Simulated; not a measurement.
**Single-point calculation, with input and output: As₃Se₂**

- system: As₃Se₂ (5 atoms in the cell)
- method: DFT PBE, scalar-relativistic, plane waves, PAW, no spin polarisation

The structure was made by swapping elements on the sites of another compound; it need not be a known phase. It belongs to a series of runs on one base structure; here: anti-tetradymite type (R-3m, No. 166). Figures and captions count atoms from 1; the log counts them from 0 in places.

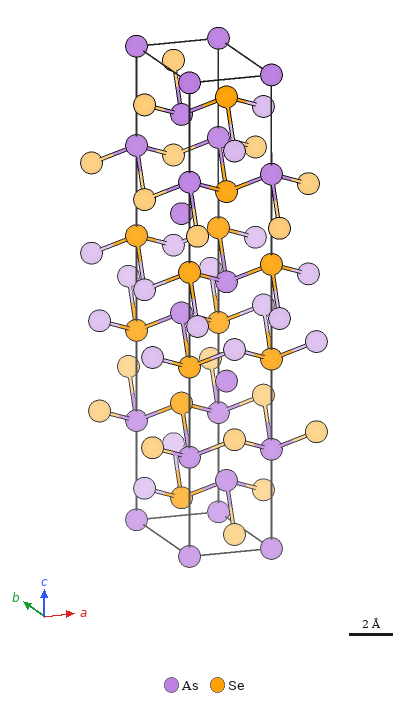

Figure 1. The structure as given in the input (ball-and-stick view of the cell 3 times as large as that of the calculation, set on its symmetry axes, seen at an oblique angle; neighbours outside the cell are drawn fainter).

### Input file
```yaml
crystal:
  lattice:
    - [1.9346641429, 1.1169788637, 8.9681496715]
    - [-1.9346641429, 1.1169788637, 8.9681496715]
    - [0.0, -2.2339577273, 8.9681496715]
  atoms:
    - { symbol: As, position: [0.0, 0.0, 0.0] }
    - { symbol: As, position: [0.2095, 0.2095, 0.2095] }
    - { symbol: As, position: [0.7905, 0.7905, 0.7905] }
    - { symbol: Se, position: [0.4, 0.4, 0.4] }
    - { symbol: Se, position: [0.6, 0.6, 0.6] }
basis:
  ecutwfc: 420
kpoints:
  mp_grid: { grid: [6, 6, 6] }
hamiltonian:
  xc: pbe
scf:
  occupations: { method: gaussian, width: 0.1 }
  lower_state_search: "off"
output:
  forces: true
  stress: true
  eigenvalues: true
```

Run on 1 thread of Arm Neoverse V2, 128 GiB of memory available, shared host.

Launch command:
```bash
dft run input.yaml --threads 1 --pin off --max-ram 2560MiB --backend cpu --events-out ev --progress --plain --runs-dir out
```

### What the program printed
```
basis.fft_grid_basis auto: the FFT boxes are laid along the combinations [[1, 0, -1], [0, 1, -1], [0, 0, 1]] of the cell's own vectors, 3.869, 3.869 and 9.242 Å long. The dense box has 27×27×64 points. Along the cell's own vectors, as sized, it would have 64×64×64, 5.62 times as many. Of the 12 symmetry operations that the crystal satisfies within crystal.symmetry.tolerance (time reversal apart; of a slab, those that keep its plane) the dense box along the cell's own vectors carries 12, and the one as laid loses 8 of those. basis.fft_grid_basis: typed keeps the cell's own vectors: state it where this run's energies or levels are differenced outside the engine with another run's, or held beside a run that keeps those vectors.
Engine: dft, aarch64-unknown-linux-gnu
Pseudopotentials: kind: paw
Pseudopotential: As, paw, valence charge 15, recommended cutoff 420 eV (normal), As.paw
Pseudopotential: Se, paw, valence charge 16, recommended cutoff 420 eV (normal), Se.paw
Functional definition: PBE
  parameter kappa = 0.804
  parameter beta = 0.06672455060314922
  exchange = pbe_x(kappa = kappa, mu = beta*pi^2/3)
  correlation = pbe_c(beta = beta)
Crystal: 5 atoms, lattice volume = 116.280 Å³
Basis set: ecut = 420 eV, 2291 PW (Γ), FFT grids on a1−a3, a2−a3, a3, exchange–correlation on 54×54×128 points (8 copies of the dense FFT grid, shifted against one another)
Bands: 47, of which v1, the nominal top of the filled ones, is band 39 counted from 1 (38 counted from 0)
Symmetry: 12 space group operations
Space group: R-3m (ITA 166), of the structure as read, at distance tolerance 4.9e-5 Å
k-points: 32 of 216
Non-local potential: As, projectors of the file, l = 0: 2, l = 1: 2, l = 2: 3, l = 3: 1
Non-local potential: Se, projectors of the file, l = 0: 2, l = 1: 2, l = 2: 3, l = 3: 1
PAW form: soft (Blöchl's): semilocal exchange-correlation on the pseudo side does not see the compensation charge
PAW one-centre angular grid: As, 590 points (default); XC on 64 Gauss nodes
PAW one-centre angular grid: Se, 590 points (default); XC on 64 Gauss nodes
Initial density: superposition of atomic densities (neutral atoms: chi_scale 0, normalization atom), corrected by the library's trained network
Initial wavefunctions: pseudopotential atomic-orbital guess
Functional: x = pbe(κ = 0.804, μ = 0.2195149727645171), c = pbe(β = 0.06672455060314922)
SCF iter   1: F=—  HF=-25505.142751 eV  |F-HF|=—  |Δ(HF+E_count)|=         —  Δρ=1.98e-3  dr2=6.56e-3  ethr=1.77e-3  ⟨swp⟩=7.2  Hψ=5563  notcnv=0  defer=1
preconditioner: auto → LDOS  [metal: Δε(μ)=0.048 eV  Ē_g=9.324 eV  σ=0.100 eV  W_gap=0.27  n_scr=36 (ndim 8)  ℏωp=17.9 eV  f_vac=0.012  D(μ)=3.00/eV (n_scr^D=24)  β→1.0]
SCF iter   2: F=—  HF=-25505.141417 eV  |F-HF|=—  |Δ(HF+E_count)|=   1.33e-3  Δρ=9.21e-4  dr2=1.98e-3  ethr=8.52e-6  ⟨swp⟩=2.0  Hψ=2674  notcnv=0  defer=1
SCF iter   3: F=—  HF=-25505.140937 eV  |F-HF|=—  |Δ(HF+E_count)|=   4.80e-4  Δρ=2.14e-4  dr2=6.97e-5  ethr=2.57e-6  ⟨swp⟩=2.0  Hψ=2361  notcnv=0  defer=1
SCF iter   4: F=—  HF=-25505.140946 eV  |F-HF|=—  |Δ(HF+E_count)|=   8.50e-6  Δρ=5.73e-5  dr2=5.19e-6  ethr=9.05e-8  ⟨swp⟩=2.0  Hψ=2361  notcnv=0  defer=1
SCF iter   5: F=—  HF=-25505.140949 eV  |F-HF|=—  |Δ(HF+E_count)|=   3.35e-6  Δρ=1.51e-5  dr2=3.93e-7  ethr=6.74e-9  ⟨swp⟩=3.0  Hψ=2481  notcnv=0  defer=1
SCF iter   6: F=-25505.140949 eV  HF=-25505.140949 eV  |F-HF|=1.32e-8  |Δ(HF+E_count)|=   6.89e-8  Δρ=3.84e-6  dr2=1.10e-8  ethr=1.30e-10  ⟨swp⟩=7.8  Hψ=6627  notcnv=0
SCF 1 converged in 6 iterations: F = -25505.140949 eV  dr2 = 1.10e-8
  greatest PAW one-centre occupation: 1.000 electrons in one spin orbital (limit 2), on the Se atom at site 4 (counted from 0), in its partial waves of l = 2
SCF converged after 6 iterations
Free energy (F): -25505.140949 eV
Harris-Foulkes:  -25505.140949 eV  (|F-HF|=1.32e-8)
Internal energy: -25505.125576 eV  (E = F + TS)
E sigma→0 (E₀):  -25505.133263 eV
Entropy (-TS):   -0.015373 eV (-3.075 meV/atom)
Fermi energy:    9.379775 eV
--- Per-component energies (eV) ---
  E_band       = -1500.476598
  E_kinetic    = 535.119091
  E_local      = -9775.862939  (includes V_loc(G=0)·N_el)
  E_nonlocal   = -3201.326918
  E_hartree    = 5117.575448
  E_xc         = -442.326069
  E_vxc        = -428.865886  (∫ρ·V_xc dr)
  E_paw        = -9326.638707  (= ΣΔE_a)
  E_vpaw       = 1135.315058  (= ΣTr[D̂ρ^β])
  E_aug_tail   = -0.001154  (compensation charges beyond the density's cutoff)
  E_ewald      = -8411.664329
  E_smearing   = -0.015373  (= −TS)
  E_closure    = 0.000000  (closes the sum)
  Σ components = -25505.140949   (vs F -25505.140949, Δ=0.00e0)
--- Forces (eV/Å), atoms counted from 1 ---
  atom   1  As     0.00000000    -0.00000000     0.00000000
  atom   2  As     0.00000000    -0.00000000    -1.16696302
  atom   3  As     0.00000000     0.00000000     1.16696302
  atom   4  Se     0.00000000    -0.00000000    -0.38118831
  atom   5  Se     0.00000000     0.00000000     0.38118831
  max |Σ_I F_I| component: 3.89e-16 eV/Å
--- Stress (GPa, compression-positive) ---
       -2.041397       0.000000       0.000000
        0.000000      -2.041397      -0.000000
        0.000000      -0.000000      -3.774530
  P = ⅓ Tr σ = -2.6191 GPa (-26.191 kbar)
--- Band table (eV; the first three rows and the last of 32) ---
  k-point 0: bands = ["-39.3271", "-39.3271", "-39.3225", "-39.3225", "-39.3225", "-39.3225", "-39.3130", "-39.3130", "-39.3130", "-39.3130", "-26.6732", "-26.6732", "-26.6729", "-26.6700", "-26.6662", "-26.6662", "-26.6608", "-26.6608", "-26.6605", "-26.6605", "-26.5211", "-26.5177", "-26.5177", "-26.5100", "-26.5100", "-5.9278", "-5.2796", "-2.3344", "0.4253", "0.5052", "6.8592", "6.8592", "6.9099", "6.9806", "6.9806", "7.1178", "9.2579", "9.4984", "9.4984", "9.8849", "9.8849", "10.0245", "11.9267", "11.9267", "12.1748", "15.2063", "15.5326"]
  k-point 1: bands = ["-39.3271", "-39.3270", "-39.3226", "-39.3226", "-39.3225", "-39.3225", "-39.3130", "-39.3130", "-39.3128", "-39.3128", "-26.6738", "-26.6733", "-26.6717", "-26.6702", "-26.6663", "-26.6658", "-26.6611", "-26.6607", "-26.6606", "-26.6601", "-26.5209", "-26.5179", "-26.5177", "-26.5100", "-26.5096", "-5.6632", "-5.0658", "-2.0797", "0.0229", "0.4752", "5.2954", "5.6203", "6.2576", "6.4581", "6.7345", "7.7017", "8.4557", "9.1723", "9.4860", "10.5452", "11.1609", "11.3141", "11.4121", "11.5915", "12.3196", "14.4173", "15.7354"]
  k-point 2: bands = ["-39.3269", "-39.3269", "-39.3227", "-39.3226", "-39.3226", "-39.3225", "-39.3129", "-39.3129", "-39.3126", "-39.3126", "-26.6738", "-26.6736", "-26.6707", "-26.6703", "-26.6665", "-26.6649", "-26.6617", "-26.6607", "-26.6605", "-26.6592", "-26.5204", "-26.5183", "-26.5178", "-26.5100", "-26.5086", "-4.9567", "-4.5491", "-1.4247", "-0.9851", "0.0046", "3.9101", "4.9499", "5.3154", "5.6292", "6.0607", "6.4614", "8.3224", "9.0055", "9.2852", "10.3962", "10.4834", "11.1437", "12.4850", "12.6767", "13.6554", "13.7956", "15.2848"]
  k-point 31: bands = ["-39.3271", "-39.3271", "-39.3225", "-39.3225", "-39.3225", "-39.3225", "-39.3130", "-39.3130", "-39.3130", "-39.3130", "-26.6732", "-26.6732", "-26.6729", "-26.6700", "-26.6662", "-26.6662", "-26.6608", "-26.6608", "-26.6605", "-26.6605", "-26.5211", "-26.5177", "-26.5177", "-26.5100", "-26.5100", "-5.8194", "-5.4614", "-1.5348", "-1.2695", "1.6517", "6.1382", "6.8548", "6.8548", "6.9966", "6.9966", "8.0701", "8.5096", "9.1353", "9.1353", "10.8358", "10.8358", "11.0884", "11.1692", "11.1692", "11.2873", "15.0907", "15.9549"]
```

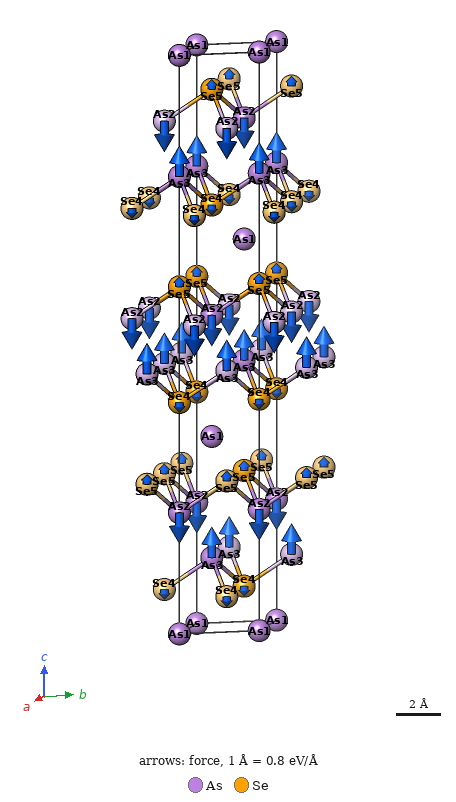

Figure 2. Forces on the atoms as blue arrows (ball-and-stick view of the cell 3 times as large as that of the calculation, set on its symmetry axes, seen slightly off an axis; neighbours outside the cell are drawn fainter; atoms are numbered from 1 in the order of the input). The largest act on As2, As3 (1.17 eV/Å); Se4, Se5 (0.38 eV/Å). The geometry is not a stationary point of this energy.

### Key numbers

| quantity | value |
| --- | --- |
| outcome | converged |
| space group (tolerance 0.01 Å) | R-3m (166) |
| electrons treated | 77 |
| free energy | −25505.1409 eV |
| Fermi energy | 9.380 eV |
| gap on the k-point mesh | none (metallic) |
| pressure | −2.62 GPa |
| largest force (length of the vector) | 1.167 eV/Å |
| wall time | 8.8 s |
| peak memory | 0.43 GiB |
